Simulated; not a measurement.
# K on Hf(0001): change of the work function, part 2 of 3

How does K on the fcc site change the work function of Hf(0001) as the layer fills?

Plane-wave DFT, PBE, built-in PAW.

So far, work function, upper face (eV): step 2 (the clean slab) 4.33.

## (3) The covered slab, k-mesh 4×4×1, coverage 0.111 ML

System of this step: K/Hf(0001). The cell holds 37 atoms: 36 Hf and 1 K. Its edges and angles: a = 9.600 Å, b = 9.600 Å, c = 28.977 Å, α = 90.0°, β = 90.0°, γ = 60.0°. Vacuum lies along c.

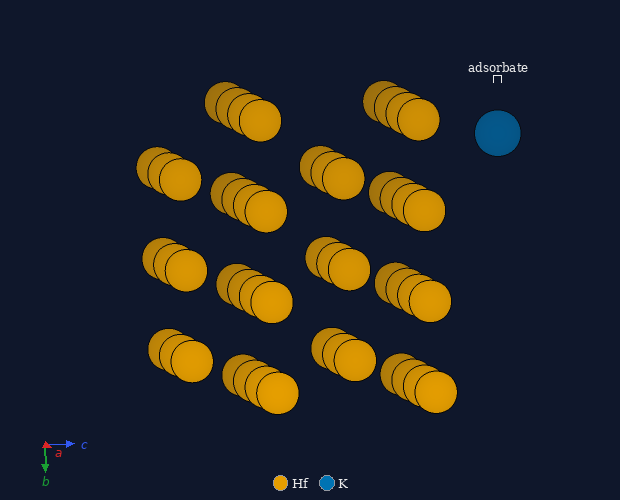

The cell of this step (hafnium orange, potassium blue). Some periodic images of atoms are drawn too.

The clean slab as it ended is repeated in the plane and the adsorbate is set on one face; the cell's size fixes the coverage, and the k-mesh shrinks with it to keep the sampling density about even. Adsorbate and upper layers relax, since the dipole depends on the height.

Contents of input.yaml:

```yaml
crystal:
  lattice:
    - [9.6, 0.0, 0.0]
    - [4.8, 8.3138438763, 0.0]
    - [0.0, 0.0, 28.9773478309]
  atoms:
    - { symbol: Hf, position: [0.2222222222, 0.2222222222, 0.3105874303] }
    - { symbol: Hf, position: [0.0, 0.0, 0.3979384196] }
    - { symbol: Hf, position: [0.2222222222, 0.2222222222, 0.4890305402] }
    - { symbol: Hf, position: [0.0, 0.0, 0.5711432406] }
    - { symbol: Hf, position: [0.2222222222, 0.5555555556, 0.3105874303] }
    - { symbol: Hf, position: [0.0, 0.3333333333, 0.3979384196] }
    - { symbol: Hf, position: [0.2222222222, 0.5555555556, 0.4890305402] }
    - { symbol: Hf, position: [0.0, 0.3333333333, 0.5711432406] }
    - { symbol: Hf, position: [0.2222222222, 0.8888888889, 0.3105874303] }
    - { symbol: Hf, position: [0.0, 0.6666666667, 0.3979384196] }
    - { symbol: Hf, position: [0.2222222222, 0.8888888889, 0.4890305402] }
    - { symbol: Hf, position: [0.0, 0.6666666667, 0.5711432406] }
    - { symbol: Hf, position: [0.5555555556, 0.2222222222, 0.3105874303] }
    - { symbol: Hf, position: [0.3333333333, 0.0, 0.3979384196] }
    - { symbol: Hf, position: [0.5555555556, 0.2222222222, 0.4890305402] }
    - { symbol: Hf, position: [0.3333333333, 0.0, 0.5711432406] }
    - { symbol: Hf, position: [0.5555555556, 0.5555555556, 0.3105874303] }
    - { symbol: Hf, position: [0.3333333333, 0.3333333333, 0.3979384196] }
    - { symbol: Hf, position: [0.5555555556, 0.5555555556, 0.4890305402] }
    - { symbol: Hf, position: [0.3333333333, 0.3333333333, 0.5711432406] }
    - { symbol: Hf, position: [0.5555555556, 0.8888888889, 0.3105874303] }
    - { symbol: Hf, position: [0.3333333333, 0.6666666667, 0.3979384196] }
    - { symbol: Hf, position: [0.5555555556, 0.8888888889, 0.4890305402] }
    - { symbol: Hf, position: [0.3333333333, 0.6666666667, 0.5711432406] }
    - { symbol: Hf, position: [0.8888888889, 0.2222222222, 0.3105874303] }
    - { symbol: Hf, position: [0.6666666667, 0.0, 0.3979384196] }
    - { symbol: Hf, position: [0.8888888889, 0.2222222222, 0.4890305402] }
    - { symbol: Hf, position: [0.6666666667, 0.0, 0.5711432406] }
    - { symbol: Hf, position: [0.8888888889, 0.5555555556, 0.3105874303] }
    - { symbol: Hf, position: [0.6666666667, 0.3333333333, 0.3979384196] }
    - { symbol: Hf, position: [0.8888888889, 0.5555555556, 0.4890305402] }
    - { symbol: Hf, position: [0.6666666667, 0.3333333333, 0.5711432406] }
    - { symbol: Hf, position: [0.8888888889, 0.8888888889, 0.3105874303] }
    - { symbol: Hf, position: [0.6666666667, 0.6666666667, 0.3979384196] }
    - { symbol: Hf, position: [0.8888888889, 0.8888888889, 0.4890305402] }
    - { symbol: Hf, position: [0.6666666667, 0.6666666667, 0.5711432406] }
    - { symbol: K, position: [0.1111111111, 0.1111111111, 0.6894125697] }
kpoints:
  mp_grid: { grid: [4, 4, 1] }
hamiltonian:
  xc: pbe
scf:
  occupations: { method: fermi_dirac, width: 0.1 }
  convergence: { dr2_threshold: 1.0e-08 }
efield:
  axis: 3
  dipole_correction: true
  ramp_position: 0.97
  ramp_width: 0.06
relax:
  f_tol: 0.02
  max_steps: 60
  constraints:
    - { sites: [0, 1, 4, 5, 8, 9, 12, 13, 16, 17, 20, 21, 24, 25, 28, 29, 32, 33] }
output:
  write_potential: true
  write_density: true
  volumetric_format: npy
```

The run is started by

```console
dft run input.yaml --threads 4 --pin off --max-ram 16384MiB --backend cpu --events-out ev --progress --plain --runs-dir out
```

Numbers of over 12 decimals in the logs are rounded to 6 here.

The program printed:

```text
[...]
Crystal: 37 atoms, lattice volume = 2312.766 Å³
Basis set: ecut = 420 eV, 45067 PW (Γ), exchange–correlation on 144×144×400 points (8 copies of the dense FFT grid, shifted against one another)
Bands: 567, of which v1, the nominal top of the filled ones, is band 473 counted from 1 (472 counted from 0)
Symmetry: 6 space group operations
[...]
k-points: 4 of 16 (time reversal used)
[...]
SCF iter   1: F=—  HF=-567491.256158 eV  |F-HF|=—  |Δ(HF+E_count)|=         —  Δρ=5.17e-3  dr2=1.22e1  ethr=1.77e-3  p=0.875 e·Å  D=6.85e-2 V/Å  ΔV_dip=-1.98 eV  dr2_dipole=8.25e-1  V_vac-E_F(+/−)=2.45/4.44 eV  ⟨swp⟩=6.5  Hψ=7416  notcnv=0  defer=36
[...]
SCF iter  12: F=-567490.937763 eV  HF=-567490.937763 eV  |F-HF|=2.79e-9  |Δ(HF+E_count)|=   1.21e-8  Δρ=1.77e-7  dr2=1.36e-9  ethr=1.06e-12  p=0.875 e·Å  D=6.85e-2 V/Å  ΔV_dip=-1.98 eV  dr2_dipole=7.48e-11  V_vac-E_F(+/−)=2.40/4.38 eV  ⟨swp⟩=12.2  Hψ=20994  notcnv=0
SCF 1 converged in 12 iterations: F = -567490.937763 eV  dr2 = 1.36e-9
[...]
relax step   1: F+E_penalty+E_count = -567490.93776302 eV  Δ(F+E_penalty+E_count) = +0.000e0 eV  max|allowed force component| = 1.289e-1 eV/Å  Δτ_max = 0.0000 Å  (12 SCF iters, accepted)
[...]
SCF iter  10: F=-567490.941766 eV  HF=-567490.941766 eV  |F-HF|=1.27e-8  |Δ(HF+E_count)|=   2.91e-8  Δρ=3.61e-7  dr2=3.63e-9  ethr=1.06e-12  p=0.843 e·Å  D=6.59e-2 V/Å  ΔV_dip=-1.91 eV  dr2_dipole=3.19e-11  V_vac-E_F(+/−)=2.47/4.38 eV  ⟨swp⟩=12.5  Hψ=20841  notcnv=0
SCF 2 converged in 10 iterations: F = -567490.941766 eV  dr2 = 3.63e-9
relax step   2: F+E_penalty+E_count = -567490.94176637 eV  Δ(F+E_penalty+E_count) = -4.003e-3 eV  max|allowed force component| = 1.647e-1 eV/Å  Δτ_max = 0.0620 Å  (10 SCF iters, accepted)
SCF iter   1: F=—  HF=-567490.966355 eV  |F-HF|=—  |Δ(HF+E_count)|=         —  Δρ=7.41e-4  dr2=5.79e-2  ethr=4.61e-5  p=0.843 e·Å  D=6.59e-2 V/Å  ΔV_dip=-1.91 eV  dr2_dipole=7.01e-4  V_vac-E_F(+/−)=2.47/4.38 eV  ⟨swp⟩=2.8  Hψ=3282  notcnv=0  defer=67
[...]
SCF iter  10: F=-567490.959746 eV  HF=-567490.959746 eV  |F-HF|=3.26e-9  |Δ(HF+E_count)|=   3.60e-8  Δρ=2.24e-7  dr2=3.42e-9  ethr=1.06e-12  p=0.845 e·Å  D=6.61e-2 V/Å  ΔV_dip=-1.92 eV  dr2_dipole=1.06e-9  V_vac-E_F(+/−)=2.46/4.38 eV  ⟨swp⟩=10.0  Hψ=16899  notcnv=0
SCF 3 converged in 10 iterations: F = -567490.959746 eV  dr2 = 3.42e-9
relax step   3: F+E_penalty+E_count = -567490.95974622 eV  Δ(F+E_penalty+E_count) = -1.798e-2 eV  max|allowed force component| = 6.505e-2 eV/Å  Δτ_max = 0.0312 Å  (10 SCF iters, accepted)
[...]
relax step   4: F+E_penalty+E_count = -567490.96106303 eV  Δ(F+E_penalty+E_count) = -1.317e-3 eV  max|allowed force component| = 2.372e-2 eV/Å  Δτ_max = 0.0251 Å  (7 SCF iters, accepted)
SCF iter   1: F=—  HF=-567490.963378 eV  |F-HF|=—  |Δ(HF+E_count)|=         —  Δρ=1.06e-4  dr2=2.37e-3  ethr=1.56e-6  p=0.835 e·Å  D=6.53e-2 V/Å  ΔV_dip=-1.89 eV  dr2_dipole=4.39e-4  V_vac-E_F(+/−)=2.49/4.38 eV  ⟨swp⟩=2.5  Hψ=4338  notcnv=0  defer=67
[...]
SCF iter   7: F=-567490.961295 eV  HF=-567490.961295 eV  |F-HF|=1.56e-8  |Δ(HF+E_count)|=   6.29e-9  Δρ=3.73e-7  dr2=3.76e-9  ethr=1.06e-12  p=0.829 e·Å  D=6.49e-2 V/Å  ΔV_dip=-1.88 eV  dr2_dipole=2.85e-12  V_vac-E_F(+/−)=2.50/4.38 eV  ⟨swp⟩=11.8  Hψ=22136  notcnv=0
SCF 5 converged in 7 iterations: F = -567490.961295 eV  dr2 = 3.76e-9
relax step   5: F+E_penalty+E_count = -567490.96129543 eV  Δ(F+E_penalty+E_count) = -2.324e-4 eV  max|allowed force component| = 1.661e-3 eV/Å  Δτ_max = 0.0138 Å  (7 SCF iters, accepted)
NSCF: frozen V_eff on 4 k-points
[...]
SCF converged after 7 iterations
Free energy (F): -567490.961295 eV
[...]
Internal energy: -567489.233664 eV  (E = F + TS)
E sigma→0 (E₀):  -567490.097480 eV
Entropy (-TS):   -1.727631 eV (-46.693 meV/atom)
Fermi energy:    4.894817 eV
Dipole field:    D = 0.064871 V/Å  (p = 0.829132 e·Å, saw-weighted, corrected)
Work function:   Φ+ = 2.4996 eV   Φ− = 4.3794 eV
[...]
--- Forces (eV/Å), atoms counted from 1 ---
  atom   1  Hf    -0.00811729    -0.00468652     0.64209100
  atom   2  Hf    -0.00578232    -0.00333843    -0.67993266
  atom   3  Hf    -0.00021151    -0.00012211     0.00069352
  atom   4  Hf     0.00143884     0.00083072    -0.00062523
  atom   5  Hf    -0.00542402     0.00313156     0.66497350
  atom   6  Hf    -0.00000000     0.00667685    -0.67993266
  atom   7  Hf    -0.00001145     0.00000661     0.00004354
  atom   8  Hf     0.00000000    -0.00166143    -0.00062523
  atom   9  Hf     0.00000000     0.00937304     0.64209100
  atom  10  Hf     0.02387874    -0.01378639    -0.63091839
  atom  11  Hf     0.00000000     0.00024423     0.00069352
  atom  12  Hf    -0.00001172     0.00000677     0.00067228
  atom  13  Hf     0.00000000    -0.00626312     0.66497350
  atom  14  Hf     0.00578232    -0.00333843    -0.67993266
  atom  15  Hf     0.00000000    -0.00001323     0.00004354
  atom  16  Hf    -0.00143884     0.00083072    -0.00062523
  atom  17  Hf     0.00542402     0.00313156     0.66497350
  atom  18  Hf     0.02407511     0.01389977    -0.65420405
  atom  19  Hf     0.00001145     0.00000661     0.00004354
  atom  20  Hf    -0.00052917    -0.00030552    -0.00042182
  atom  21  Hf    -0.00359725     0.00207687     0.65842183
  atom  22  Hf    -0.00000000    -0.02779954    -0.65420405
  atom  23  Hf     0.00024918    -0.00014387    -0.00046590
  atom  24  Hf    -0.00000000     0.00061104    -0.00042182
  atom  25  Hf     0.00811729    -0.00468652     0.64209100
  atom  26  Hf    -0.00000000     0.02757279    -0.63091839
  atom  27  Hf     0.00021151    -0.00012211     0.00069352
  atom  28  Hf    -0.00000000    -0.00001354     0.00067228
  atom  29  Hf     0.00000000    -0.00415375     0.65842183
  atom  30  Hf    -0.02407511     0.01389977    -0.65420405
  atom  31  Hf    -0.00000000     0.00028773    -0.00046590
  atom  32  Hf     0.00052917    -0.00030552    -0.00042182
  atom  33  Hf     0.00359725     0.00207687     0.65842183
  atom  34  Hf    -0.02387874    -0.01378639    -0.63091839
  atom  35  Hf    -0.00024918    -0.00014387    -0.00046590
  atom  36  Hf     0.00001172     0.00000677     0.00067228
  atom  37  K     -0.00000000    -0.00000000    -0.00097099
  max |Σ_I F_I| component: 1.19e-5 eV/Å
--- Band table (eV) ---
  k-point 0: bands = [... 469 lower, 4.8505, 4.8877, 4.8877, 4.9171, 4.9286, 4.9286, 4.9369, 4.9369, ... 90 higher]
  k-point 1: bands = [... 469 lower, 4.8384, 4.8479, 4.8615, 4.8621, 4.8933, 4.9508, 4.9535, 5.0091, ... 90 higher]
  k-point 2: bands = [... 469 lower, 4.7352, 4.7465, 4.8929, 4.8960, 4.9028, 4.9049, 5.0126, 5.1209, ... 90 higher]
  k-point 3: bands = [... 469 lower, 4.8060, 4.8354, 4.8447, 4.9270, 4.9302, 4.9759, 4.9893, 5.0313, ... 90 higher]
--- Relaxed structure (5 steps of the walk, 5 accepted, 0 SCFs on fresh bases) ---
  F+E_penalty+E_count = -567490.96129543 eV   max|allowed force component| = 1.661e-3 eV/Å
  atoms:
    - { symbol: Hf, position: [0.222222, 0.222222, 0.3105874303] }
    - { symbol: Hf, position: [1.1111101403313755e-11, 1.1111101403313757e-11, 0.3979384196] }
    - { symbol: Hf, position: [0.222895, 0.222895, 0.488289] }
    - { symbol: Hf, position: [0.000535246, 0.000535246, 0.570191] }
    - { symbol: Hf, position: [0.222222, 0.555556, 0.3105874303] }
    - { symbol: Hf, position: [1.1111112030448567e-11, 0.333333, 0.3979384196] }
    - { symbol: Hf, position: [0.222065, 0.555634, 0.489662] }
    - { symbol: Hf, position: [0.000535246, 0.332263, 0.570191] }
    - { symbol: Hf, position: [0.222222, 0.888889, 0.3105874303] }
    - { symbol: Hf, position: [-2.2222168549745902e-11, 0.666667, 0.3979384196] }
    - { symbol: Hf, position: [0.222895, 0.887543, 0.488289] }
    - { symbol: Hf, position: [-0.000689049, 0.667011, 0.572174] }
    - { symbol: Hf, position: [0.555556, 0.222222, 0.3105874303] }
    - { symbol: Hf, position: [0.333333, 1.1111101403313757e-11, 0.3979384196] }
    - { symbol: Hf, position: [0.555634, 0.222065, 0.489662] }
    - { symbol: Hf, position: [0.332263, 0.000535246, 0.570191] }
    - { symbol: Hf, position: [0.555556, 0.555556, 0.3105874303] }
    - { symbol: Hf, position: [0.333333, 0.333333, 0.3979384196] }
    - { symbol: Hf, position: [0.555634, 0.555634, 0.489662] }
    - { symbol: Hf, position: [0.332239, 0.332239, 0.572063] }
    - { symbol: Hf, position: [0.555556, 0.888889, 0.3105874303] }
    - { symbol: Hf, position: [0.333333, 0.666667, 0.3979384196] }
    - { symbol: Hf, position: [0.557248, 0.888042, 0.488911] }
    - { symbol: Hf, position: [0.332239, 0.668856, 0.572063] }
    - { symbol: Hf, position: [0.888889, 0.222222, 0.3105874303] }
    - { symbol: Hf, position: [0.666667, -2.222223468803194e-11, 0.3979384196] }
    - { symbol: Hf, position: [0.887543, 0.222895, 0.488289] }
    - { symbol: Hf, position: [0.667011, -0.000689049, 0.572174] }
    - { symbol: Hf, position: [0.888889, 0.555556, 0.3105874303] }
    - { symbol: Hf, position: [0.666667, 0.333333, 0.3979384196] }
    - { symbol: Hf, position: [0.888042, 0.557248, 0.488911] }
    - { symbol: Hf, position: [0.668856, 0.332239, 0.572063] }
    - { symbol: Hf, position: [0.888889, 0.888889, 0.3105874303] }
    - { symbol: Hf, position: [0.666667, 0.666667, 0.3979384196] }
    - { symbol: Hf, position: [0.888042, 0.888042, 0.488911] }
    - { symbol: Hf, position: [0.667011, 0.667011, 0.572174] }
    - { symbol: K, position: [0.111111, 0.111111, 0.685865] }
```

Run time: 27 min. Hardware: 4 threads of Arm Neoverse V1, shared host; peak memory 7.7 GiB; 1.8 h of CPU time.

Relaxation path:

```
step  energy less that of the first step (eV)  largest force component (eV/Å)
   1                                   0.0000                          0.1289
   2                                  -0.0040                          0.1647
   3                                  -0.0220                          0.0651
   4                                  -0.0233                          0.0237
   5                                  -0.0235                          0.0017
```

Forces are held to the 6 operations that the run works with; a distortion that breaks them can't arise in this run.

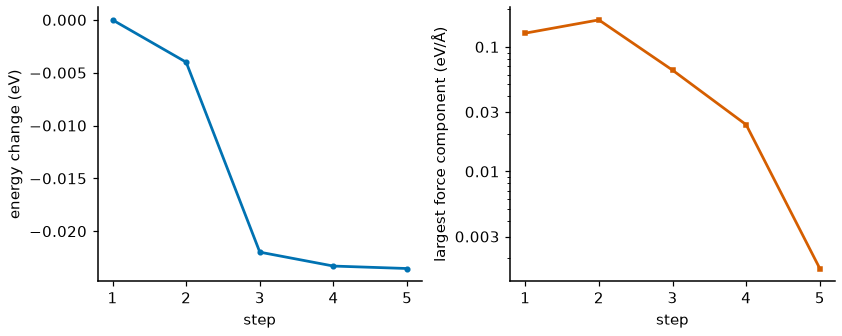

Energy and largest force along the relaxation.

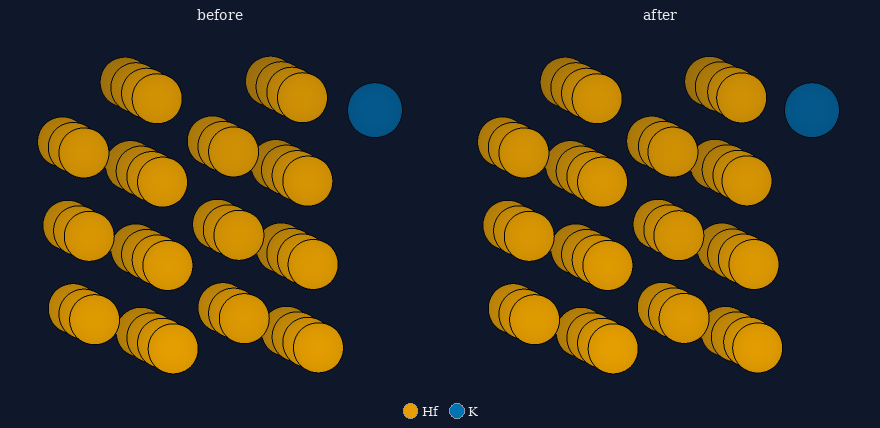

The structure before and after the relaxation, drawn at the same scale.

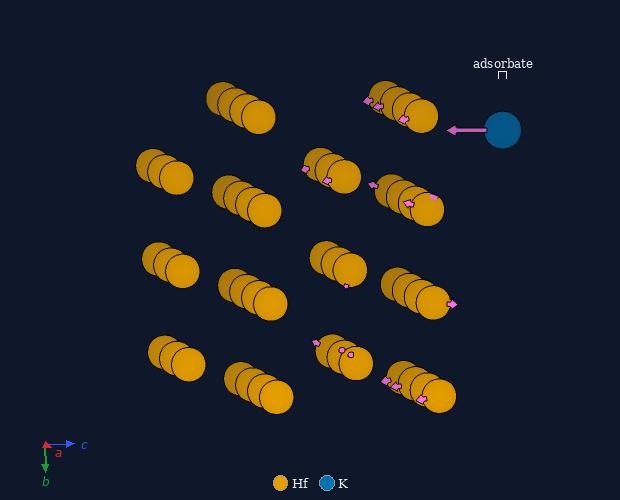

Displacements in the relaxation, exaggerated; the longest in the cell stands for 0.10 Å. Some periodic images of atoms are drawn too.

The atoms that moved most (Å):

```
atom      dx      dy      dz  length
 K37   0.000   0.000  -0.103   0.103
Hf20  -0.016  -0.009   0.027   0.032
Hf32   0.016  -0.009   0.027   0.032
Hf24   0.000   0.018   0.027   0.032
Hf28   0.000  -0.006   0.030   0.030
Hf12  -0.005   0.003   0.030   0.030
Hf36   0.005   0.003   0.030   0.030
Hf16  -0.008   0.004  -0.028   0.029
```

The relaxed structure:

```
Hf K
1.0
     9.60000    0.00000    0.00000
     4.80000    8.31384    0.00000
     0.00000    0.00000   28.97735
Hf K
36 1
Cartesian
  3.2000 1.8475 9.0000
  0.0000 0.0000 11.5312
  3.2097 1.8531 14.1493
  0.0077 0.0044 16.5226
  4.8000 4.6188 9.0000
  1.6000 2.7713 11.5312
  4.7989 4.6195 14.1891
  1.6000 2.7624 16.5226
  6.4000 7.3901 9.0000
  3.2000 5.5426 11.5312
  6.4000 7.3789 14.1493
  3.1950 5.5454 16.5801
  6.4000 1.8475 9.0000
  3.2000 0.0000 11.5312
  6.4000 1.8462 14.1891
  3.1923 0.0044 16.5226
  8.0000 4.6188 9.0000
  4.8000 2.7713 11.5312
  8.0011 4.6195 14.1891
  4.7842 2.7622 16.5769
  9.6000 7.3901 9.0000
  6.4000 5.5426 11.5312
  9.6122 7.3830 14.1674
  6.4000 5.5608 16.5769
  9.6000 1.8475 9.0000
  6.4000 0.0000 11.5312
  9.5903 1.8531 14.1493
  6.4000 -0.0057 16.5801
  11.2000 4.6188 9.0000
  8.0000 2.7713 11.5312
  11.2000 4.6329 14.1674
  8.0158 2.7622 16.5769
  12.8000 7.3901 9.0000
  9.6000 5.5426 11.5312
  12.7878 7.3830 14.1674
  9.6050 5.5454 16.5801
  1.6000 0.9238 19.8745
```

Numbers from this step:

* energy at zero smearing: -567490.0975 eV
* work function, upper face: 2.500 eV
* work function, lower face: 4.379 eV
* dipole along the normal: 0.8291 e·Å
* step between the vacuum levels: -1.880 eV

Running mean over 2.5312 Å of the planar mean; the ramp of the sawtooth is left out. Electron's electrostatic potential energy less the Fermi level against z:

```
z (Å)  electron's electrostatic potential energy less the Fermi level (eV)
    4                                                                 4.38
    5                                                                 4.35
    6                                                                 4.12
    7                                                                 2.31
    8                                                                -4.04
    9                                                                -7.41
   10                                                                -7.30
   11                                                                -7.26
   12                                                                -7.08
   13                                                                -6.70
   14                                                                -7.24
   15                                                                -8.01
   16                                                                -7.90
   17                                                                -6.72
   18                                                                -1.19
   19                                                                 2.33
   20                                                                 2.25
   21                                                                 2.18
   22                                                                 2.46
   23                                                                 2.49
   24                                                                 2.50
   25                                                                 2.50
```

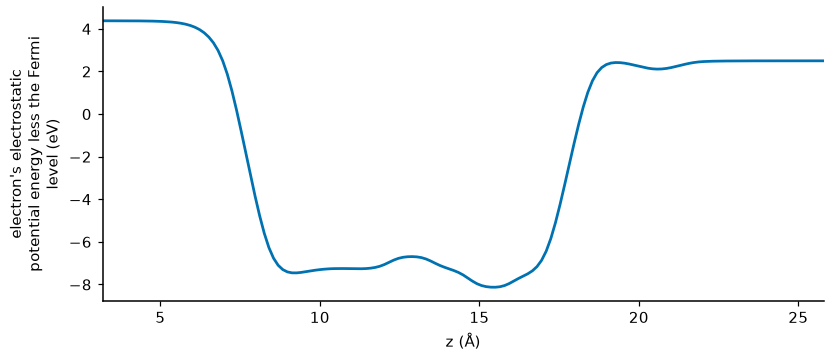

Electron's electrostatic potential energy less the Fermi level against z.

The relaxation took 5 steps and lowered the energy by 0.024 eV; the largest force on the free atoms ends at 0.0017 eV/Å.

The covered face has 2.50 eV, -1.83 eV against the clean one; the bare back face has moved by -0.00 eV, a measure of how thin the slab is.

(Continued in part 3 of 3.)

[Logs are printed without paths, hosts, clocks, repeated set-up lines and the standing remarks that a program may print on its own settings, such as how far it seeks lower states.]

[Hosts, paths, dates, database ids (printed as entryN), source tags and the programs' standing remarks are cut or masked in the printed files.]

[Maps of the electrostatic potential energy from the program leave out the sawtooth potential of an applied field or a dipole correction, so their vacuum need not be flat; planar profiles and work functions include it.]
